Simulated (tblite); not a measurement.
**BGeH5S (SMILES B[S][GeH3]) at 3 levels**

Wanted: a comparison of 3 runs (GFN2-xTB, GFN1-xTB, IPEA1-xTB) of BGeH5S. The job is set up through a Python script.

Program for the calculation: tblite 0.8.0.

13 further runs of the same task are left out: 13 set aside as unsound or not needed.

### 1 Starting point

BGeH5S has 8 atoms, charge 0, and is taken as a singlet. SMILES: `B[S][GeH3]`. One bond was lengthened or shortened from a relaxed shape.

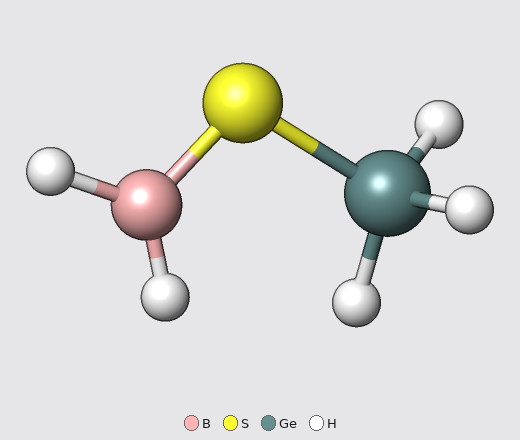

The structure, seen from a chosen angle (boron pink, sulfur yellow, germanium teal, hydrogen white).

### 2 Energy and gradient at GFN2-xTB (run 1)

The input, run.py:

```python
# GFN2-xTB energy and gradient
import json
import numpy as np
from tblite.interface import Calculator

symbols = ["B", "S", "Ge", "H", "H", "H", "H", "H"]
numbers = np.array([5, 16, 32, 1, 1, 1, 1, 1])
positions = np.array([
    [-0.822163, 1.038348, -0.958148],
    [0.822837, 0.809298, -0.399278],
    [0.728787, -0.992722, 0.898582],
    [-1.675433, 0.298628, -0.655958],
    [-1.043550, 2.092280, -1.758550],
    [0.616047, -0.590402, 2.341622],
    [2.011427, -1.746352, 0.715142],
    [-0.435823, -1.871372, 0.547392],
]) / 0.52917721

tb = Calculator("GFN2-xTB", numbers, positions, charge=0, uhf=0)
tb.set("verbosity", 0)
tb.set("accuracy", 0.1)
result = tb.singlepoint()

print(f"E(total): {result.get('energy') * 627.5095:.8f} kcal/mol")
eps = np.atleast_2d(result.get("orbital-energies")) * 27.211386
occ = np.atleast_2d(result.get("orbital-occupations"))
filled = occ.sum(axis=0) if eps.shape[0] == 1 else occ[0]
homo = np.nonzero(filled > 0.5)[0].max()
print(f"HOMO {eps[0, homo]:.4f} eV")
if homo + 1 < eps.shape[1]:
    print(f"LUMO {eps[0, homo + 1]:.4f} eV, gap {eps[0, homo + 1] - eps[0, homo]:.4f} eV")
mu = result.get("dipole") * 2.541746
print(f"dipole: {np.linalg.norm(mu):.4f} D, components " + " ".join(f"{c:.4f}" for c in mu))
q = result.get("charges")
g = result.get("gradient")
print("atom     charge      dE/dx        dE/dy        dE/dz   (Eh/bohr)")
for i, s in enumerate(symbols):
    print(f"{s:<2}{i + 1:<3} {q[i]:9.4f} {g[i, 0]:12.7f} {g[i, 1]:12.7f} {g[i, 2]:12.7f}")
print(f"gradient norm {np.linalg.norm(g):.6f} Eh/bohr")
out = {k: np.asarray(result.get(k)).tolist() for k in ("energy", "gradient", "charges", "dipole", "orbital-energies", "orbital-occupations")}
out.update(symbols=symbols, positions=(positions * 0.529177210903).tolist())
json.dump(out, open("results.json", "w"))
```

Launch:

```
python run.py
```

Log:

```text
E(total): -5635.97159135 kcal/mol
HOMO -11.0481 eV
LUMO -6.9946 eV, gap 4.0535 eV
dipole: 1.6482 D, components -0.7851 -1.2437 0.7439
atom     charge      dE/dx        dE/dy        dE/dz   (Eh/bohr)
B 1      0.2820    0.0050991   -0.0336982    0.0253094
S 2     -0.2182    0.0024275   -0.0021489    0.0022310
Ge3      0.1475    0.0000247    0.0000989   -0.0002085
H 4     -0.0961    0.0002948   -0.0023676    0.0015959
H 5     -0.1160   -0.0080712    0.0380163   -0.0289512
H 6     -0.0009    0.0001025    0.0001149    0.0000195
H 7      0.0024    0.0001272   -0.0000900    0.0000296
H 8     -0.0006   -0.0000045    0.0000747   -0.0000256
gradient norm 0.064611 Eh/bohr
```

It took 0.93 s on 1 thread of Intel Xeon at 2.50GHz (Skylake/Cascade Lake), shared host.

### 3 Energy and gradient at GFN1-xTB (run 2)

The input, xtb_job.py:

```python
# GFN1-xTB energy and gradient
import json
import numpy as np
from tblite.interface import Calculator
from tblite.interface import symbols_to_numbers

geometry = """
B     -0.822163     1.038348    -0.958148
S      0.822837     0.809298    -0.399278
Ge     0.728787    -0.992722     0.898582
H     -1.675433     0.298628    -0.655958
H     -1.043550     2.092280    -1.758550
H      0.616047    -0.590402     2.341622
H      2.011427    -1.746352     0.715142
H     -0.435823    -1.871372     0.547392
"""
lines = [l.split() for l in geometry.strip().splitlines()]
symbols = [l[0] for l in lines]
numbers = np.array(symbols_to_numbers(symbols))
positions = np.array([l[1:4] for l in lines], float) / 0.5291772

calculator = Calculator("GFN1-xTB", numbers, positions, charge=0, uhf=0)
calculator.set("verbosity", 0)
calculator.set("accuracy", 0.1)
calculator.add("spin-polarization", 1.0)
result = calculator.singlepoint()

print(f"Energy: {result.get('energy') * 27.211386:.8f} eV")
eps = np.atleast_2d(result.get("orbital-energies")) * 27.211386
occ = np.atleast_2d(result.get("orbital-occupations"))
filled = occ.sum(axis=0) if eps.shape[0] == 1 else occ[0]
homo = np.nonzero(filled > 0.5)[0].max()
print(f"HOMO {eps[0, homo]:.4f} eV")
if homo + 1 < eps.shape[1]:
    print(f"LUMO {eps[0, homo + 1]:.4f} eV, gap {eps[0, homo + 1] - eps[0, homo]:.4f} eV")
mu = result.get("dipole") * 2.541746
print(f"|mu|: {np.linalg.norm(mu):.4f} D, components " + " ".join(f"{c:.4f}" for c in mu))
q = result.get("charges")
g = result.get("gradient")
print("atom     charge      dE/dx        dE/dy        dE/dz   (Eh/bohr)")
for i, s in enumerate(symbols):
    print(f"{s:<2}{i + 1:<3} {q[i]:9.4f} {g[i, 0]:12.7f} {g[i, 1]:12.7f} {g[i, 2]:12.7f}")
print(f"gradient norm {np.linalg.norm(g):.6f} Eh/bohr")
out = {k: np.asarray(result.get(k)).tolist() for k in ("energy", "gradient", "charges", "dipole", "orbital-energies", "orbital-occupations")}
out.update(symbols=symbols, positions=(positions * 0.529177210903).tolist())
json.dump(out, open("results.json", "w"))
```

Launch:

```
python xtb_job.py
```

Log:

```text
Energy: -257.94839039 eV
HOMO -12.0400 eV
LUMO -7.6086 eV, gap 4.4313 eV
|mu|: 0.6346 D, components -0.1995 -0.4868 0.3550
atom     charge      dE/dx        dE/dy        dE/dz   (Eh/bohr)
B 1      0.2502    0.0062446   -0.0396422    0.0298469
S 2     -0.1108   -0.0083197    0.0079325   -0.0080165
Ge3      0.1492   -0.0018057   -0.0020837    0.0001566
H 4     -0.0671    0.0105980    0.0018895    0.0014378
H 5     -0.0878   -0.0062638    0.0373690   -0.0279854
H 6     -0.0454   -0.0005601    0.0016662    0.0061256
H 7     -0.0442    0.0047918   -0.0029587   -0.0003677
H 8     -0.0442   -0.0046850   -0.0041726   -0.0011973
gradient norm 0.071801 Eh/bohr
```

Run time: 0.7 s. Hardware: 1 thread of Intel Xeon at 2.50GHz (Skylake/Cascade Lake), shared host.

### 4 Energy and gradient at IPEA1-xTB (run 3)

The input, run.py:

```python
"""IPEA1-xTB energy and gradient"""
import json
import numpy as np
from tblite.interface import Calculator

symbols = ["B", "S", "Ge", "H", "H", "H", "H", "H"]
numbers = np.array([5, 16, 32, 1, 1, 1, 1, 1])
positions = np.array([  # bohr
    [-1.553663, 1.962193, -1.810637],
    [1.554937, 1.529352, -0.754526],
    [1.377208, -1.875973, 1.698074],
    [-3.166110, 0.564325, -1.239581],
    [-1.972024, 3.953836, -3.323178],
    [1.164160, -1.115698, 4.425024],
    [3.801046, -3.300127, 1.351423],
    [-0.823586, -3.536381, 1.034421],
])

tb = Calculator("IPEA1-xTB", numbers, positions, charge=0, uhf=0)
tb.set("accuracy", 0.1)
tb.add("spin-polarization", 1.0)
wfn = tb.singlepoint()

print(f"total energy: {wfn.get('energy'):.8f} Eh")
eps = np.atleast_2d(wfn.get("orbital-energies")) * 27.211386
occ = np.atleast_2d(wfn.get("orbital-occupations"))
filled = occ.sum(axis=0) if eps.shape[0] == 1 else occ[0]
homo = np.nonzero(filled > 0.5)[0].max()
print("  MO   occupation   energy/eV")
for i in range(max(0, homo - 4), min(eps.shape[1], homo + 5)):
    print(f"{i + 1:4d} {filled[i]:10.4f} {eps[0, i]:12.4f}")
mu = wfn.get("dipole") * 2.541746
print(f"dipole: {np.linalg.norm(mu):.4f} D, components " + " ".join(f"{c:.4f}" for c in mu))
q = wfn.get("charges")
g = wfn.get("gradient")
print("atom     charge      dE/dx        dE/dy        dE/dz   (Eh/bohr)")
for i, s in enumerate(symbols):
    print(f"{s:<2}{i + 1:<3} {q[i]:9.4f} {g[i, 0]:12.7f} {g[i, 1]:12.7f} {g[i, 2]:12.7f}")
print(f"gradient norm {np.linalg.norm(g):.6f} Eh/bohr")
out = {k: np.asarray(wfn.get(k)).tolist() for k in ("energy", "gradient", "charges", "dipole", "orbital-energies", "orbital-occupations")}
out.update(symbols=symbols, positions=(positions * 0.529177210903).tolist())
json.dump(out, open("results.json", "w"))
```

Launch:

```
python run.py
```

Log:

```text
------------------------------------------------------------
  cycle        total energy    energy error   density error
------------------------------------------------------------
      1     -10.40647102564  -1.0509629E+01   2.6748623E-01
      2     -10.43431186116  -2.7840836E-02   1.6915722E-01
      3     -10.40949979885   2.4812062E-02   7.6285518E-02
      4     -10.44729645048  -3.7796652E-02   2.2464650E-02
      5     -10.45033957465  -3.0431242E-03   4.8562749E-03
      6     -10.45036490015  -2.5325503E-05   1.9660418E-03
      7     -10.45036985874  -4.9585927E-06   6.0538141E-04
      8     -10.45037148726  -1.6285158E-06   6.3138384E-05
      9     -10.45037150475  -1.7488393E-08   1.1803822E-05
     10     -10.45037150492  -1.7326940E-10   3.6501892E-06
     11     -10.45037150499  -7.3383077E-11   1.0970759E-06
------------------------------------------------------------

 total:                                   0.019 sec
total energy: -10.45037150 Eh
  MO   occupation   energy/eV
   5     1.0000     -15.2277
   6     1.0000     -15.0252
   7     1.0000     -14.3617
   8     1.0000     -13.8901
   9     1.0000     -13.6004
  10     0.0000      -8.2691
  11     0.0000      -7.3850
  12     0.0000      -6.4960
  13     0.0000      -6.1842
dipole: 0.7654 D, components -0.1082 -0.6036 0.4580
atom     charge      dE/dx        dE/dy        dE/dz   (Eh/bohr)
B 1      0.0073    0.0177390   -0.0670089    0.0519253
S 2      0.0785   -0.0176539    0.0091067   -0.0113699
Ge3     -0.2947    0.0000180   -0.0005318   -0.0008073
H 4      0.0183    0.0145243    0.0081662   -0.0019619
H 5     -0.0011   -0.0123568    0.0571363   -0.0434700
H 6      0.0630   -0.0010939    0.0020664    0.0081399
H 7      0.0635    0.0057140   -0.0032276   -0.0008483
H 8      0.0653   -0.0068907   -0.0057072   -0.0016077
gradient norm 0.117526 Eh/bohr
```

Wall time 0.47 s (1 thread of Intel Xeon at 2.50GHz (Skylake/Cascade Lake), shared host).

### 5 All runs side by side

```csv
run,level,spin polarization,energy (Eh),dipole moment (D),HOMO energy (eV),LUMO energy (eV),wall time
1,GFN2-xTB,–,-8.981492,1.65,-11.05,-6.99,0.93 s
2,GFN1-xTB,1,-9.479429,0.63,-12.04,-7.61,0.7 s
3,IPEA1-xTB,1,-10.450372,0.77,-13.60,-8.27,0.47 s
```

### 6 Summary of results

| quantity | value |
| --- | --- |
| run 3: total energy | -10.45037 Eh |
| run 3: dipole moment | 0.77 D |
| run 3: HOMO energy | -13.60 eV |
| run 3: LUMO energy | -8.27 eV |
| run 3: HOMO–LUMO gap | 5.33 eV |
| run 3: largest force on an atom | 4.454 eV/Å |

The dipole moment (its size) runs from 0.63 D (GFN1-xTB) to 1.65 D (GFN2-xTB). The HOMO–LUMO gap runs from 4.05 eV (GFN2-xTB) to 5.33 eV (IPEA1-xTB). Force-field and semi-empirical energies have zeros of their own, so their totals don't compare. All runs together took 2.1 s, the longest 0.93 s.
